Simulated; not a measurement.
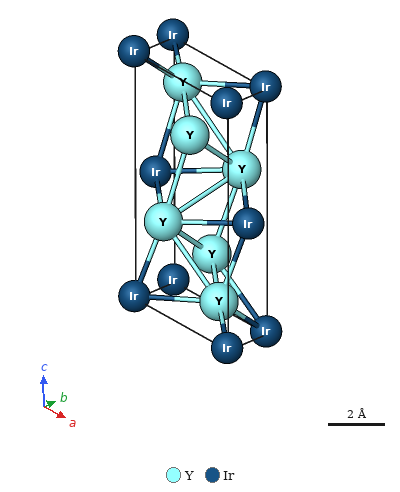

Fig. 1: The input geometry (ball-and-stick view of the cell of the calculation, set on other vectors, seen slightly off an axis).

Run report: Y₃Ir, geometry relaxation (part 1 of 3)

System: Y₃Ir (P1, 8 atoms in the cell).
Method: DFT PBE, scalar-relativistic, plane waves, PAW.

The structure was made by swapping elements on the sites of another compound; it need not be a known phase. The run did not end well. It belongs to a series of runs on one base structure; here: BiF3 (D0_3) type (Fm-3m, No. 225); cell x2, atoms moved at random (sigma 0.1 Å) and cell strained at random (1.5 %), then relaxed without symmetry.

**Input**
```yaml
crystal:
  lattice:
    - [0.0232978217, -3.6868957891, -3.6511851268]
    - [-3.6244076648, -0.0128045628, -3.6150827423]
    - [3.6968754698, 3.6510564404, -7.2898287267]
  atoms:
    - { symbol: "Y", position: [0.2343159637, 0.2553260607, 0.2434904407] }
    - { symbol: "Y", position: [0.7514351211, 0.7553187189, 0.7601374544] }
    - { symbol: "Y", position: [0.6601936711, 0.5738090352, 0.1101205359] }
    - { symbol: "Y", position: [0.1185438218, 0.1330114207, 0.6391715644] }
    - { symbol: "Y", position: [0.889202334, 0.883670919, 0.3679584608] }
    - { symbol: "Y", position: [0.3699436627, 0.3729627749, 0.8782592722] }
    - { symbol: Ir, position: [0.4898850934, 0.5209522618, 0.5113567556] }
    - { symbol: Ir, position: [0.9864803322, 0.0049488088, -0.0104944839] }
basis:
  ecutwfc: 420
kpoints:
  mp_grid: { grid: [6, 6, 6] }
hamiltonian:
  xc: pbe
scf:
  occupations: { method: gaussian, width: 0.1 }
output:
  forces: true
  stress: true
  eigenvalues: true
relax:
  adjacent_minimum: "off"
  f_tol: 0.015
  max_steps: 120
  cell: { stress_tol: 0.15 }
```

Run on 1 thread of Intel Xeon (Sapphire Rapids), 64 GiB of memory available, shared host.

Run as:
```bash
dft run input.yaml --threads 1 --pin off --max-ram 2560MiB --backend cpu --events-out ev --progress --plain --runs-dir out
```

**Log**
```
Engine: dft, x86_64-unknown-linux-gnu
Pseudopotentials: kind: paw
Pseudopotential: Y, paw, valence charge 11, recommended cutoff 420 eV (normal), Y.paw
Pseudopotential: Ir, paw, valence charge 17, recommended cutoff 420 eV (normal), Ir.paw
Functional definition: PBE
  parameter kappa = 0.804
  parameter beta = 0.06672455060314922
  exchange = pbe_x(kappa = kappa, mu = beta*pi^2/3)
  correlation = pbe_c(beta = beta)
Crystal: 8 atoms, lattice volume = 195.139 Å³
Basis set: ecut = 420 eV, 3813 PW (Γ), exchange–correlation on 72×72×120 points (8 copies of the dense FFT grid, shifted against one another)
Bands: 60, of which v1, the nominal top of the filled ones, is band 50 counted from 1 (49 counted from 0)
Symmetry: 1 space group operations
Space group: P1 (ITA 1), of the structure as read, at distance tolerance 5.8e-5 Å
k-points: 112 of 216 (time reversal used)
Non-local potential: Y, projectors of the file, l = 0: 3, l = 1: 2, l = 2: 2, l = 3: 1
Non-local potential: Ir, projectors of the file, l = 0: 3, l = 1: 2, l = 2: 2, l = 3: 1
PAW form: soft (Blöchl's): semilocal exchange-correlation on the pseudo side does not see the compensation charge
PAW one-centre angular grid: Y, 590 points (default); XC on 64 Gauss nodes
PAW one-centre angular grid: Ir, 590 points (default); XC on 64 Gauss nodes
Initial density: superposition of atomic densities (neutral atoms: chi_scale 0, normalization atom), corrected by the library's trained network
Initial wavefunctions: pseudopotential atomic-orbital guess
Functional: x = pbe(κ = 0.804, μ = 0.2195149727645171), c = pbe(β = 0.06672455060314922)
SCF iter   1: F=—  HF=-46963.294068 eV  |F-HF|=—  |Δ(HF+E_count)|=         —  Δρ=5.68e-3  dr2=7.99e-2  ethr=1.77e-3  ⟨swp⟩=6.3  Hψ=23642  notcnv=0
preconditioner: auto → Kerker (q_TF=auto, 2.441 Å⁻¹)  [metal: Δε(μ)=0.002 eV  Ē_g=3.013 eV  σ=0.100 eV  W_gap=0.01  n_scr=46 (ndim 8)  ℏωp=15.9 eV  f_vac=0.000  D(μ)=12.42/eV (n_scr^D=128)]
SCF iter   2: F=—  HF=-46963.293066 eV  |F-HF|=—  |Δ(HF+E_count)|=   1.00e-3  Δρ=3.31e-3  dr2=2.58e-2  ethr=7.99e-5  ⟨swp⟩=1.5  Hψ=7934  notcnv=0
SCF iter   3: F=—  HF=-46963.288983 eV  |F-HF|=—  |Δ(HF+E_count)|=   4.08e-3  Δρ=5.40e-4  dr2=8.52e-4  ethr=2.58e-5  ⟨swp⟩=2.0  Hψ=8466  notcnv=0
SCF iter   4: F=—  HF=-46963.289006 eV  |F-HF|=—  |Δ(HF+E_count)|=   2.29e-5  Δρ=1.91e-4  dr2=8.41e-5  ethr=8.52e-7  ⟨swp⟩=2.1  Hψ=8257  notcnv=0
SCF iter   5: F=—  HF=-46963.288821 eV  |F-HF|=—  |Δ(HF+E_count)|=   1.84e-4  Δρ=4.00e-5  dr2=3.48e-6  ethr=8.41e-8  ⟨swp⟩=2.0  Hψ=8445  notcnv=0
SCF iter   6: F=—  HF=-46963.288822 eV  |F-HF|=—  |Δ(HF+E_count)|=   6.35e-7  Δρ=8.00e-6  dr2=1.48e-7  ethr=3.48e-9  ⟨swp⟩=2.1  Hψ=8944  notcnv=0
SCF iter   7: F=-46963.288822 eV  HF=-46963.288822 eV  |F-HF|=4.63e-9  |Δ(HF+E_count)|=   9.81e-9  Δρ=1.98e-6  dr2=1.15e-8  ethr=1.00e-10  ⟨swp⟩=9.1  Hψ=23944  notcnv=0
SCF 1 converged in 7 iterations: F = -46963.288822 eV  dr2 = 1.15e-8
  greatest PAW one-centre occupation: 1.000 electrons in one spin orbital (limit 2), on the Ir atom at site 7 (counted from 0), in its partial waves of l = 0
relax step   1: F+E_penalty+E_count = -46963.28882207 eV  Δ(F+E_penalty+E_count) = +0.000e0 eV  max|allowed force component| = 1.096e0 eV/Å  Δτ_max = 0.0000 Å  P = -0.176 GPa  Ω = 195.139 Å³  (7 SCF iters, dr2 threshold 1.00e-7 eV, accepted)
Crystal: 8 atoms, lattice volume = 193.084 Å³
Basis set: ecut = 420 eV, 3781 PW (Γ), exchange–correlation on 72×72×120 points (8 copies of the dense FFT grid, shifted against one another)
Initial density: handed on by an earlier stage of this run
Initial wavefunctions: those handed on with the density
SCF iter   1: F=—  HF=-46964.048047 eV  |F-HF|=—  |Δ(HF+E_count)|=         —  Δρ=1.61e-2  dr2=4.99e0  ethr=3.10e-3  ⟨swp⟩=8.4  Hψ=23321  notcnv=0
preconditioner: auto → Kerker (q_TF=auto, 2.445 Å⁻¹)  [metal: Δε(μ)=0.009 eV  Ē_g=3.016 eV  σ=0.100 eV  W_gap=0.05  n_scr=44 (ndim 8)  ℏωp=16.0 eV  f_vac=0.000  D(μ)=12.66/eV (n_scr^D=130)]
SCF iter   2: F=—  HF=-46963.755332 eV  |F-HF|=—  |Δ(HF+E_count)|=   2.93e-1  Δρ=8.98e-3  dr2=1.59e0  ethr=3.10e-3  ⟨swp⟩=1.0  Hψ=7728  notcnv=0
SCF iter   3: F=—  HF=-46963.619949 eV  |F-HF|=—  |Δ(HF+E_count)|=   1.35e-1  Δρ=1.57e-3  dr2=2.08e-2  ethr=1.59e-3  ⟨swp⟩=2.0  Hψ=7774  notcnv=0  defer=12
SCF iter   4: F=—  HF=-46963.617097 eV  |F-HF|=—  |Δ(HF+E_count)|=   2.85e-3  Δρ=4.63e-4  dr2=1.22e-3  ethr=2.08e-5  ⟨swp⟩=2.0  Hψ=9065  notcnv=0  defer=193
SCF iter   5: F=—  HF=-46963.616953 eV  |F-HF|=—  |Δ(HF+E_count)|=   1.44e-4  Δρ=1.35e-4  dr2=6.30e-5  ethr=1.22e-6  ⟨swp⟩=2.0  Hψ=8244  notcnv=0  defer=193
SCF iter   6: F=—  HF=-46963.616748 eV  |F-HF|=—  |Δ(HF+E_count)|=   2.04e-4  Δρ=3.40e-5  dr2=3.12e-6  ethr=6.30e-8  ⟨swp⟩=2.0  Hψ=8622  notcnv=0  defer=207
SCF iter   7: F=-46963.616748 eV  HF=-46963.616748 eV  |F-HF|=3.85e-8  |Δ(HF+E_count)|=   1.38e-7  Δρ=7.30e-6  dr2=1.18e-7  ethr=8.00e-10  ⟨swp⟩=10.6  Hψ=26342  notcnv=0
SCF 2 converged in 7 iterations: F = -46963.616748 eV  dr2 = 1.18e-7
  greatest PAW one-centre occupation: 1.000 electrons in one spin orbital (limit 2), on the Ir atom at site 6 (counted from 0), in its partial waves of l = 0
relax step   2: F+E_penalty+E_count = -46963.61674816 eV  Δ(F+E_penalty+E_count) = -3.279e-1 eV  max|allowed force component| = 2.318e-1 eV/Å  Δτ_max = 0.1949 Å  P = +0.146 GPa  Ω = 193.084 Å³  energy of the carried Pulay correction = +1.791e-4 eV  (7 SCF iters, dr2 threshold 8.00e-7 eV, accepted)
Crystal: 8 atoms, lattice volume = 193.065 Å³
Basis set: ecut = 420 eV, 3785 PW (Γ), exchange–correlation on 72×72×120 points (8 copies of the dense FFT grid, shifted against one another)
iter 1 solved again at ethr=4.83e-4 eV; its pass at ethr=3.10e-3 eV (dr2=4.83e-1 eV) is discarded
SCF iter   1: F=—  HF=-46963.815560 eV  |F-HF|=—  |Δ(HF+E_count)|=         —  Δρ=9.51e-3  dr2=4.82e-1  ethr=4.83e-4  ⟨swp⟩=1.0  Hψ=30482  notcnv=0
preconditioner: auto → Kerker (q_TF=auto, 2.445 Å⁻¹)  [metal: Δε(μ)=0.002 eV  Ē_g=3.055 eV  σ=0.100 eV  W_gap=0.01  n_scr=44 (ndim 8)  ℏωp=16.0 eV  f_vac=0.000  D(μ)=9.85/eV (n_scr^D=98)]
SCF iter   2: F=—  HF=-46963.766008 eV  |F-HF|=—  |Δ(HF+E_count)|=   4.96e-2  Δρ=5.26e-3  dr2=1.57e-1  ethr=4.82e-4  ⟨swp⟩=1.0  Hψ=6723  notcnv=0
SCF iter   3: F=—  HF=-46963.743288 eV  |F-HF|=—  |Δ(HF+E_count)|=   2.27e-2  Δρ=6.73e-4  dr2=2.12e-3  ethr=1.57e-4  ⟨swp⟩=2.2  Hψ=8325  notcnv=0
SCF iter   4: F=—  HF=-46963.742905 eV  |F-HF|=—  |Δ(HF+E_count)|=   3.83e-4  Δρ=1.68e-4  dr2=1.09e-4  ethr=2.12e-6  ⟨swp⟩=2.0  Hψ=8820  notcnv=0
SCF iter   5: F=—  HF=-46963.742694 eV  |F-HF|=—  |Δ(HF+E_count)|=   2.12e-4  Δρ=4.15e-5  dr2=4.57e-6  ethr=1.09e-7  ⟨swp⟩=2.1  Hψ=8855  notcnv=0
SCF iter   6: F=-46963.742693 eV  HF=-46963.742693 eV  |F-HF|=3.27e-8  |Δ(HF+E_count)|=   4.84e-7  Δρ=9.07e-6  dr2=1.73e-7  ethr=8.00e-10  ⟨swp⟩=6.9  Hψ=27145  notcnv=0
SCF 3 converged in 6 iterations: F = -46963.742693 eV  dr2 = 1.73e-7
relax step   3: F+E_penalty+E_count = -46963.74269335 eV  Δ(F+E_penalty+E_count) = -1.259e-1 eV  max|allowed force component| = 2.694e-1 eV/Å  Δτ_max = 0.2000 Å  P = +0.043 GPa  Ω = 193.065 Å³  energy of the carried Pulay correction = +1.808e-4 eV  (6 SCF iters, dr2 threshold 8.00e-7 eV, accepted)
Crystal: 8 atoms, lattice volume = 193.078 Å³
Basis set: ecut = 420 eV, 3765 PW (Γ), exchange–correlation on 72×72×120 points (8 copies of the dense FFT grid, shifted against one another)
iter 1 solved again at ethr=2.82e-4 eV; its pass at ethr=3.10e-3 eV (dr2=2.82e-1 eV) is discarded
SCF iter   1: F=—  HF=-46963.898106 eV  |F-HF|=—  |Δ(HF+E_count)|=         —  Δρ=8.59e-3  dr2=2.79e-1  ethr=2.82e-4  ⟨swp⟩=1.0  Hψ=30073  notcnv=0
preconditioner: auto → Kerker (q_TF=auto, 2.445 Å⁻¹)  [metal: Δε(μ)=0.006 eV  Ē_g=3.135 eV  σ=0.100 eV  W_gap=0.03  n_scr=44 (ndim 8)  ℏωp=16.0 eV  f_vac=0.000  D(μ)=7.25/eV (n_scr^D=60)]
SCF iter   2: F=—  HF=-46963.864562 eV  |F-HF|=—  |Δ(HF+E_count)|=   3.35e-2  Δρ=4.78e-3  dr2=9.59e-2  ethr=2.79e-4  ⟨swp⟩=1.0  Hψ=6726  notcnv=0
SCF iter   3: F=—  HF=-46963.847633 eV  |F-HF|=—  |Δ(HF+E_count)|=   1.69e-2  Δρ=5.56e-4  dr2=1.23e-3  ethr=9.59e-5  ⟨swp⟩=2.0  Hψ=8617  notcnv=0
SCF iter   4: F=—  HF=-46963.847377 eV  |F-HF|=—  |Δ(HF+E_count)|=   2.55e-4  Δρ=1.42e-4  dr2=7.27e-5  ethr=1.23e-6  ⟨swp⟩=2.0  Hψ=8857  notcnv=0
SCF iter   5: F=—  HF=-46963.847161 eV  |F-HF|=—  |Δ(HF+E_count)|=   2.16e-4  Δρ=3.62e-5  dr2=3.65e-6  ethr=7.27e-8  ⟨swp⟩=2.2  Hψ=9199  notcnv=0
SCF iter   6: F=-46963.847161 eV  HF=-46963.847161 eV  |F-HF|=8.07e-8  |Δ(HF+E_count)|=   4.00e-7  Δρ=8.07e-6  dr2=1.93e-7  ethr=8.00e-10  ⟨swp⟩=6.7  Hψ=27000  notcnv=0
SCF 4 converged in 6 iterations: F = -46963.847161 eV  dr2 = 1.93e-7
relax step   4: F+E_penalty+E_count = -46963.84716055 eV  Δ(F+E_penalty+E_count) = -1.045e-1 eV  max|allowed force component| = 4.224e-1 eV/Å  Δτ_max = 0.1964 Å  P = +0.320 GPa  Ω = 193.078 Å³  energy of the carried Pulay correction = +1.797e-4 eV  (6 SCF iters, dr2 threshold 8.00e-7 eV, accepted)
Crystal: 8 atoms, lattice volume = 197.698 Å³
Basis set: ecut = 420 eV, 3853 PW (Γ), exchange–correlation on 72×72×120 points (8 copies of the dense FFT grid, shifted against one another)
iter 1 solved again at ethr=8.84e-4 eV; its pass at ethr=3.10e-3 eV (dr2=8.84e-1 eV) is discarded
SCF iter   1: F=—  HF=-46964.269306 eV  |F-HF|=—  |Δ(HF+E_count)|=         —  Δρ=1.37e-2  dr2=8.92e-1  ethr=8.84e-4  ⟨swp⟩=1.0  Hψ=32079  notcnv=0
preconditioner: auto → Kerker (q_TF=auto, 2.435 Å⁻¹)  [metal: Δε(μ)=0.002 eV  Ē_g=3.228 eV  σ=0.100 eV  W_gap=0.01  n_scr=44 (ndim 8)  ℏωp=15.8 eV  f_vac=0.000  D(μ)=7.13/eV (n_scr^D=60)]
SCF iter   2: F=—  HF=-46964.185058 eV  |F-HF|=—  |Δ(HF+E_count)|=   8.42e-2  Δρ=6.82e-3  dr2=2.18e-1  ethr=8.84e-4  ⟨swp⟩=1.0  Hψ=6720  notcnv=0
SCF iter   3: F=—  HF=-46964.156809 eV  |F-HF|=—  |Δ(HF+E_count)|=   2.82e-2  Δρ=1.06e-3  dr2=4.06e-3  ethr=2.18e-4  ⟨swp⟩=2.0  Hψ=8356  notcnv=0
SCF iter   4: F=—  HF=-46964.156238 eV  |F-HF|=—  |Δ(HF+E_count)|=   5.71e-4  Δρ=2.65e-4  dr2=3.19e-4  ethr=4.06e-6  ⟨swp⟩=2.0  Hψ=8785  notcnv=0
SCF iter   5: F=—  HF=-46964.155968 eV  |F-HF|=—  |Δ(HF+E_count)|=   2.69e-4  Δρ=5.66e-5  dr2=1.18e-5  ethr=3.19e-7  ⟨swp⟩=2.0  Hψ=8806  notcnv=0
SCF iter   6: F=-46964.155967 eV  HF=-46964.155967 eV  |F-HF|=1.59e-7  |Δ(HF+E_count)|=   1.33e-6  Δρ=1.28e-5  dr2=4.54e-7  ethr=8.00e-10  ⟨swp⟩=7.9  Hψ=28686  notcnv=0
SCF 5 converged in 6 iterations: F = -46964.155967 eV  dr2 = 4.54e-7
relax step   5: F+E_penalty+E_count = -46964.15596690 eV  Δ(F+E_penalty+E_count) = -3.088e-1 eV  max|allowed force component| = 2.772e-1 eV/Å  Δτ_max = 0.2000 Å  P = -0.113 GPa  Ω = 197.698 Å³  energy of the carried Pulay correction = -2.204e-4 eV  (6 SCF iters, dr2 threshold 8.00e-7 eV, accepted)
Crystal: 8 atoms, lattice volume = 200.120 Å³
Basis set: ecut = 420 eV, 3893 PW (Γ), exchange–correlation on 72×72×120 points (8 copies of the dense FFT grid, shifted against one another)
iter 1 solved again at ethr=6.41e-4 eV; its pass at ethr=3.10e-3 eV (dr2=6.41e-1 eV) is discarded
SCF iter   1: F=—  HF=-46964.564761 eV  |F-HF|=—  |Δ(HF+E_count)|=         —  Δρ=1.29e-2  dr2=6.46e-1  ethr=6.41e-4  ⟨swp⟩=1.0  Hψ=31971  notcnv=0
preconditioner: auto → Kerker (q_TF=auto, 2.430 Å⁻¹)  [metal: Δε(μ)=0.005 eV  Ē_g=3.321 eV  σ=0.100 eV  W_gap=0.03  n_scr=46 (ndim 8)  ℏωp=15.7 eV  f_vac=0.000  D(μ)=7.55/eV (n_scr^D=60)]
SCF iter   2: F=—  HF=-46964.500131 eV  |F-HF|=—  |Δ(HF+E_count)|=   6.46e-2  Δρ=6.20e-3  dr2=1.40e-1  ethr=6.41e-4  ⟨swp⟩=1.0  Hψ=6720  notcnv=0
SCF iter   3: F=—  HF=-46964.481365 eV  |F-HF|=—  |Δ(HF+E_count)|=   1.88e-2  Δρ=1.16e-3  dr2=4.42e-3  ethr=1.40e-4  ⟨swp⟩=2.0  Hψ=8469  notcnv=0
SCF iter   4: F=—  HF=-46964.480760 eV  |F-HF|=—  |Δ(HF+E_count)|=   6.05e-4  Δρ=2.34e-4  dr2=2.24e-4  ethr=4.42e-6  ⟨swp⟩=2.0  Hψ=8778  notcnv=0
SCF iter   5: F=—  HF=-46964.480516 eV  |F-HF|=—  |Δ(HF+E_count)|=   2.44e-4  Δρ=6.22e-5  dr2=1.54e-5  ethr=2.24e-7  ⟨swp⟩=2.0  Hψ=8845  notcnv=0
SCF iter   6: F=—  HF=-46964.480514 eV  |F-HF|=—  |Δ(HF+E_count)|=   1.52e-6  Δρ=1.64e-5  dr2=8.85e-7  ethr=1.54e-8  ⟨swp⟩=2.0  Hψ=8335  notcnv=0
SCF iter   7: F=-46964.480514 eV  HF=-46964.480514 eV  |F-HF|=2.22e-8  |Δ(HF+E_count)|=   2.88e-8  Δρ=4.47e-6  dr2=5.76e-8  ethr=8.00e-10  ⟨swp⟩=7.0  Hψ=25145  notcnv=0
SCF 6 converged in 7 iterations: F = -46964.480514 eV  dr2 = 5.76e-8
relax step   6: F+E_penalty+E_count = -46964.48051425 eV  Δ(F+E_penalty+E_count) = -3.245e-1 eV  max|allowed force component| = 3.535e-1 eV/Å  Δτ_max = 0.1960 Å  P = +0.900 GPa  Ω = 200.120 Å³  energy of the carried Pulay correction = -4.264e-4 eV  (7 SCF iters, dr2 threshold 8.00e-7 eV, accepted)
Crystal: 8 atoms, lattice volume = 203.119 Å³
Basis set: ecut = 420 eV, 3973 PW (Γ), exchange–correlation on 72×72×120 points (8 copies of the dense FFT grid, shifted against one another)
iter 1 solved again at ethr=8.04e-4 eV; its pass at ethr=3.10e-3 eV (dr2=8.04e-1 eV) is discarded
```

The PBE cell relaxation behind this (8 atoms in its input) was stopped at its time limit after 15 min of wall time on one thread of Intel Xeon Platinum 8488C (Sapphire Rapids). The machine was shared, and the program was a development build.
